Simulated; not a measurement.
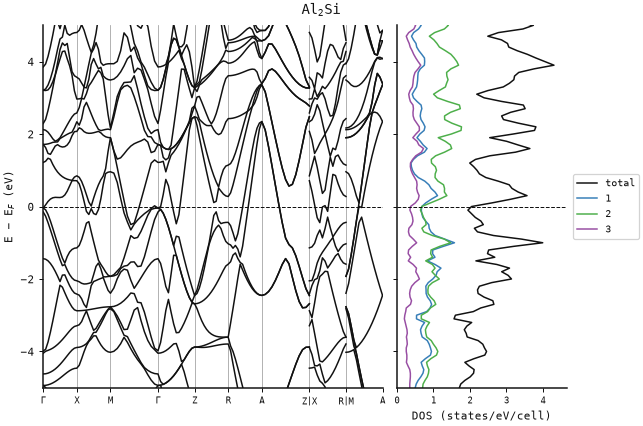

Band structure and density of states. Energies are counted from the Fermi level. The partial curves are projected on Löwdin-orthogonalised atomic shells.

System: Al2Si, space group P4_2/mmc (No. 131), 6 atoms in the cell.

Computed with an electronic-structure code: DFT PBE, scalar-relativistic, plane waves, PAW, no spin polarisation, 8×8×8 k mesh, 420 eV cutoff, Gaussian smearing of 0.1 eV.

The numbered curves are projections. Which is which? The candidates: Al 3p, Al 3s, Si 3p.

Answer. 1 is Si 3p; 2 is Al 3p; 3 is Al 3s.

Does this material conduct, going by its bands?

Answer. A metal: 4 bands cross the Fermi level along this path.

The structure is an invented one, so it need not be a known or stable phase.

The PBE single point behind this (6 atoms in its input) took 1.7 min of wall time on one thread of Arm Neoverse V1, with a peak memory of 0.49 GiB. The host was shared with other jobs. The program was a development build.
